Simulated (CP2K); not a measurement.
# Core excitations of 3-acetylthiophene, part 2 of 2

Where do the core excitations of 3-acetylthiophene lie (S L₂,₃ edge), and which settings decide that?

CP2K 2026.2; core excitations of 3-acetylthiophene by linear-response TDDFT with core-valence separation.

So far. Step 2 (Geometry): The optimisation converged. Bond lengths (Å): C1–C2 1.516, C2–O3 1.233, C2–C4 1.484, C4–C5 1.431, C4–C8 1.387, C5–C6 1.370, C6–S7 1.727, S7–C8 1.708, C–H 1.085 to 1.100. Step 4 (GW2X correction, S L₂,₃ edge): The lowest line over the strength cut lies at 167.07 eV, against 164.15 eV (PBEh(45%), aug-cc-pVDZ).

## (5) Another basis, S L₂,₃ edge

Level of this step: core excitations by linear-response TDDFT with core-valence separation, all-electron GAPW, PBEh(45%), spin-orbit coupling (CP2K).

Changed: basis from aug-cc-pVDZ to 6-31G*.

File run.inp:

```
&GLOBAL
  PROJECT mol
  RUN_TYPE ENERGY
  PRINT_LEVEL LOW
  PREFERRED_DIAG_LIBRARY SCALAPACK
&END GLOBAL
&FORCE_EVAL
  &DFT
    BASIS_SET_FILE_NAME EMSL_BASIS_SETS
    POTENTIAL_FILE_NAME POTENTIAL
    AUTO_BASIS RI_XAS MEDIUM
    CHARGE 0
    &MGRID
      CUTOFF 300
      REL_CUTOFF 50
      NGRIDS 5
    &END MGRID
    &QS
      METHOD GAPW
    &END QS
    &POISSON
      PERIODIC NONE
      PSOLVER WAVELET
    &END POISSON
    &SCF
      SCF_GUESS ATOMIC
      EPS_SCF 1.0E-07
      MAX_SCF 60
    &END SCF
    &RELATIVISTIC
      METHOD ZORA
      ZORA_TYPE MP
      TRANSFORMATION ATOM
    &END RELATIVISTIC
    &XC
      &XC_FUNCTIONAL
        &HYB_GGA_XC_PBEH
          _BETA 0.45
        &END HYB_GGA_XC_PBEH
      &END XC_FUNCTIONAL
      &HF
        FRACTION 0.45
        &MEMORY
          MAX_MEMORY 4800
        &END MEMORY
      &END HF
    &END XC
    &XAS_TDP
      &DONOR_STATES
        DEFINE_EXCITED BY_INDEX
        ATOM_LIST 7
        STATE_TYPES 2p
        N_SEARCH 12
        LOCALIZE
      &END DONOR_STATES
      TAMM_DANCOFF T
      N_EXCITED 16
      EXCITATIONS RCS_SINGLET
      EXCITATIONS RCS_TRIPLET
      SOC
      GRID S 150 200
      &KERNEL
        RI_REGION 3
        &XC_FUNCTIONAL
          &HYB_GGA_XC_PBEH
            _BETA 0.45
          &END HYB_GGA_XC_PBEH
        &END XC_FUNCTIONAL
        &EXACT_EXCHANGE
          FRACTION 0.45
        &END EXACT_EXCHANGE
      &END KERNEL
    &END XAS_TDP
    &LOCALIZE
    &END LOCALIZE
  &END DFT
  &SUBSYS
    &CELL
      ABC 15 15 15
      PERIODIC NONE
    &END CELL
    &TOPOLOGY
      &CENTER_COORDINATES
      &END CENTER_COORDINATES
    &END TOPOLOGY
    &COORD
      C    -2.257364    0.215288   -0.154314
      C    -1.084276   -0.638327    0.286224
      O    -1.261777   -1.738771    0.814107
      C     0.288501   -0.118932    0.065915
      C     1.463499   -0.840100    0.450141
      C     2.618905   -0.170061    0.143515
      S     2.288342    1.345228   -0.615179
      C     0.600730    1.095008   -0.527820
      H    -3.188180   -0.306386    0.087345
      H    -2.215209    0.406975   -1.236328
      H    -2.241037    1.191327    0.351825
      H     1.421049   -1.812952    0.933180
      H     3.646507   -0.474562    0.316972
      H    -0.079690    1.846267   -0.915583
    &END COORD
    &KIND C
      BASIS_SET 6-31G*
      POTENTIAL ALL
    &END KIND
    &KIND O
      BASIS_SET 6-31G*
      POTENTIAL ALL
    &END KIND
    &KIND S
      BASIS_SET 6-31G*
      POTENTIAL ALL
    &END KIND
    &KIND H
      BASIS_SET 6-31G*
      POTENTIAL ALL
    &END KIND
  &END SUBSYS
&END FORCE_EVAL
```

Command:

```sh
> OMP_NUM_THREADS=2 cp2k.psmp -i run.inp -o run.out
```

Numbers of over 12 decimals in the logs are rounded to 6 here.

The log of the run:

```text
 [... SCF ...]
 Total energy:                                              -706.924913
 [...]
  # Start of calculations for donor state of type 2p for atom   7 of kind S
    The following localized MO(s) have been associated with the donor state(s)
    based on the overlap with the components of a minimal STO basis:
                                             Spin   MO index     overlap(sum)
                                                1         10          1.65884
[...]
1        12      1.000
    Calculations done:
    First singlet XAS excitation energy (eV):                164.319307
    First triplet XAS excitation energy (eV):                164.043333
    First SOC XAS excitation energy (eV):                    163.733833
  !===========================================================================!
  !     End of TDDFPT driven X-rays absorption spectroscopy calculations      !
  !===========================================================================!
 ENERGY| Total FORCE_EVAL ( QS ) energy [hartree]           -706.924913
```

The job ended after 52 s (2 threads of Arm Neoverse V1, shared host; peak memory 1.8 GiB; 87 s of CPU time).

The lowest line over the strength cut lies at 164.15 eV, against 164.15 eV (PBEh(45%), aug-cc-pVDZ).

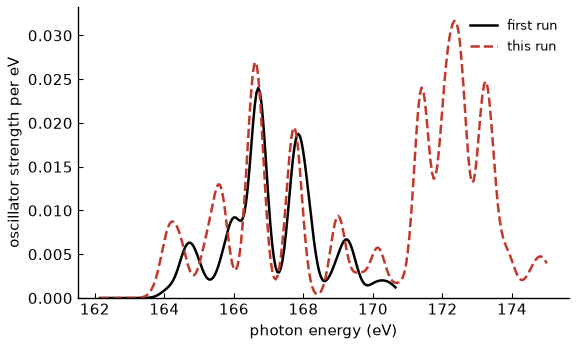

This run beside the first.

## (6) Another input, S L₂,₃ edge

In this try the input is made faulty on purpose, to show what that does.

File run.inp:

```
&GLOBAL
  PROJECT mol
  RUN_TYPE ENERGY
  PRINT_LEVEL LOW
  PREFERRED_DIAG_LIBRARY SCALAPACK
&END GLOBAL
&FORCE_EVAL
  &DFT
    BASIS_SET_FILE_NAME EMSL_BASIS_SETS
    POTENTIAL_FILE_NAME POTENTIAL
    AUTO_BASIS RI_XAS MEDIUM
    CHARGE 0
    &MGRID
      CUTOFF 300
      REL_CUTOFF 50
      NGRIDS 5
    &END MGRID
    &QS
      METHOD GAPW
    &END QS
    &POISSON
      PERIODIC NONE
      PSOLVER WAVELET
    &END POISSON
    &SCF
      SCF_GUESS RESTART
      EPS_SCF 1.0E-07
      MAX_SCF 60
    &END SCF
    &RELATIVISTIC
      METHOD ZORA
      ZORA_TYPE MP
      TRANSFORMATION ATOM
    &END RELATIVISTIC
    &XC
      &XC_FUNCTIONAL
        &HYB_GGA_XC_PBEH
          _BETA 0.45
        &END HYB_GGA_XC_PBEH
      &END XC_FUNCTIONAL
      &HF
        FRACTION 0.45
        &MEMORY
          MAX_MEMORY 4800
        &END MEMORY
      &END HF
    &END XC
    &XAS_TDP
      &DONOR_STATES
        DEFINE_EXCITED BY_INDEX
        ATOM_LIST 7
        STATE_TYPES 2p
        N_SEARCH 12
        LOCALIZE
      &END DONOR_STATES
      TAMM_DANCOFF T
      N_EXCITED 16
      EXCITATIONS RCS_SINGLET
      EXCITATIONS RCS_TRIPLET
      SOC
      GRID S 150 200
      &KERNEL
        RI_REGION 3
        &XC_FUNCTIONAL
          &HYB_GGA_XC_PBEH
            _BETA 0.45
          &END HYB_GGA_XC_PBEH
        &END XC_FUNCTIONAL
      &END KERNEL
    &END XAS_TDP
    &LOCALIZE
    &END LOCALIZE
  &END DFT
  &SUBSYS
    &CELL
      ABC 15 15 15
      PERIODIC NONE
    &END CELL
    &TOPOLOGY
      &CENTER_COORDINATES
      &END CENTER_COORDINATES
    &END TOPOLOGY
    &COORD
      C    -2.257364    0.215288   -0.154314
      C    -1.084276   -0.638327    0.286224
      O    -1.261777   -1.738771    0.814107
      C     0.288501   -0.118932    0.065915
      C     1.463499   -0.840100    0.450141
      C     2.618905   -0.170061    0.143515
      S     2.288342    1.345228   -0.615179
      C     0.600730    1.095008   -0.527820
      H    -3.188180   -0.306386    0.087345
      H    -2.215209    0.406975   -1.236328
      H    -2.241037    1.191327    0.351825
      H     1.421049   -1.812952    0.933180
      H     3.646507   -0.474562    0.316972
      H    -0.079690    1.846267   -0.915583
    &END COORD
    &KIND C
      BASIS_SET aug-cc-pVDZ
      POTENTIAL ALL
    &END KIND
    &KIND O
      BASIS_SET aug-cc-pVDZ
      POTENTIAL ALL
    &END KIND
    &KIND S
      BASIS_SET aug-cc-pVDZ
      POTENTIAL ALL
    &END KIND
    &KIND H
      BASIS_SET aug-cc-pVDZ
      POTENTIAL ALL
    &END KIND
  &END SUBSYS
&END FORCE_EVAL
```

The log of the run:

```text
 [... SCF ...]
 Total energy:                                              -706.982721
 [...]
  # Start of calculations for donor state of type 2p for atom   7 of kind S
    The following localized MO(s) have been associated with the donor state(s)
    based on the overlap with the components of a minimal STO basis:
                                             Spin   MO index     overlap(sum)
                                                1         10          1.66219
[...]
1        12      1.000
    Calculations done:
    First singlet XAS excitation energy (eV):                168.096630
    First triplet XAS excitation energy (eV):                167.991140
    First SOC XAS excitation energy (eV):                    167.638749
  !===========================================================================!
  !     End of TDDFPT driven X-rays absorption spectroscopy calculations      !
  !===========================================================================!
 ENERGY| Total FORCE_EVAL ( QS ) energy [hartree]           -706.982721
```

Elapsed: 45 s, on 2 threads; peak memory 3.3 GiB.

The input has a fault: exact exchange is left out of the kernel though the ground state has it. The lowest line over the strength cut lies at 169.42 eV, against 164.15 eV (PBEh(45%), aug-cc-pVDZ).

Exact exchange in the kernel carries most of the electron–hole attraction. Without it the lines fall back towards bare orbital-energy differences, higher up and mixed.

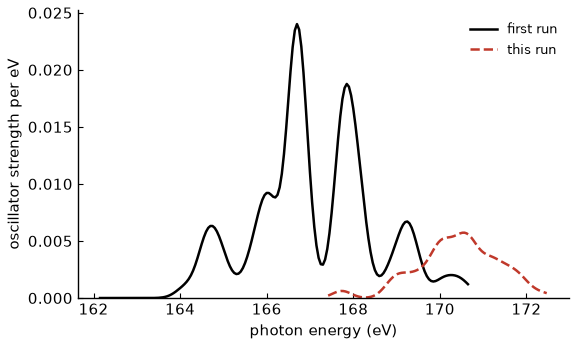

This run beside the first.

## (7) The S L₂,₃ edge level by level

```
           level  exact exchange (%)  S7 (eV)
       PBEh(45%)                  45    164.7
PBEh(45%) + GW2X                  45    167.7
```

First maxima of the broadened partial spectra.

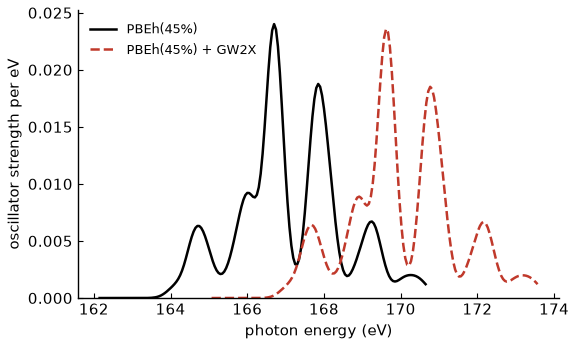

The spectrum at each level.

## (8) Summary of results

| Property | Result |
| --- | --- |
| S L₂,₃ edge, leading lines, PBEh(45%) + GW2X | S7 167.56 eV |

**Reading.** Not shown: BHandHLYP + GW2X at the S L₂,₃ edge and BHandHLYP at the S L₂,₃ edge, which gave a spurious low root or one that runs against the share of exact exchange. Lines are vertical, at one geometry, with no vibrational structure. GW2X ionisation energies and lines can be off by 1 to 2 eV either way, and a good line position may hide errors that cancel. Rydberg lines, and the discretised continuum above threshold, depend on the basis and the box.

[Banner, clock and machine lines of the logs are left out without a mark of their own.]

[Logs are printed without paths, hosts, clocks, repeated set-up lines and the standing remarks that a program may print on its own settings, such as how far it seeks lower states.]

[Hosts, paths, dates, database ids (printed as entryN), source tags and the programs' standing remarks are cut or masked in the printed files.]
